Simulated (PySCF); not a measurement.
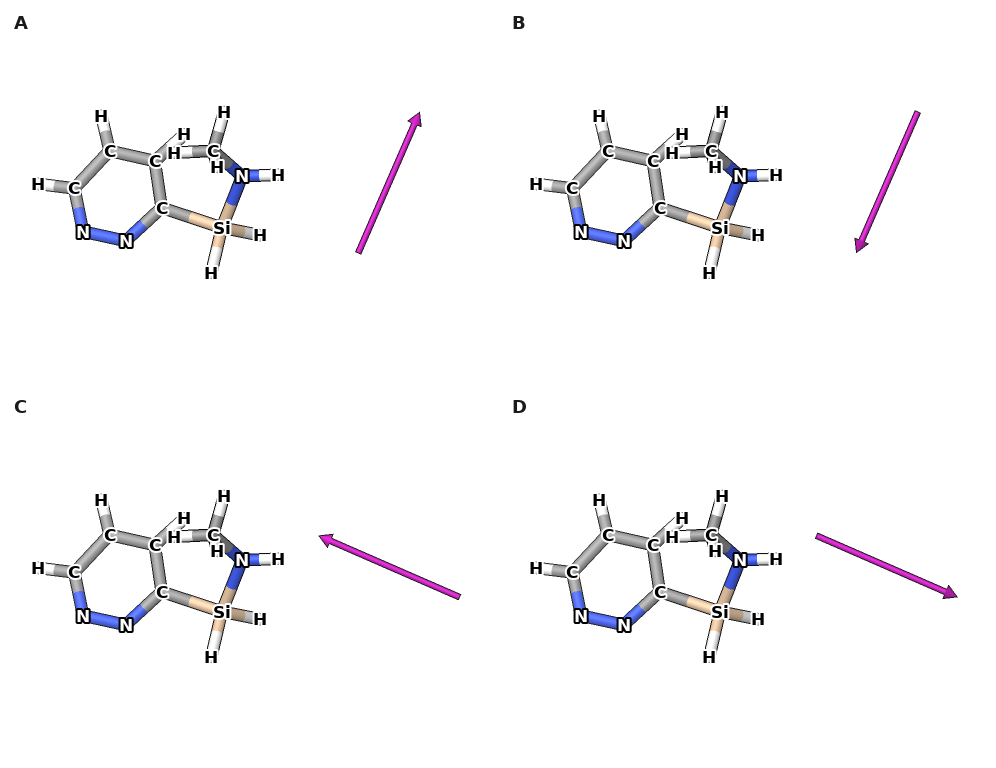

The same molecule four times, each with an arrow. The computed structure is the end point of a GFN2-xTB optimisation. No frequency run is at hand to confirm it as a minimum. Method: PBE0/pcSseg-1, gas phase (PySCF 2.14.0).

Which arrow points along the dipole moment, from the negative to the positive end?

Answer. A. The dipole moment is 4.30 D.

The geometry is semi-empirical. Around Si such bond lengths and angles can be off by a tenth of an ångström or more and by several degrees, and values that hang on the shape move with them.

The PBE0/pcSseg-1 NMR shielding run behind this (18 atoms in its input) took 71 s of wall time on one thread of Arm Neoverse N1, with a peak memory of 0.92 GiB. The host was shared with other jobs.
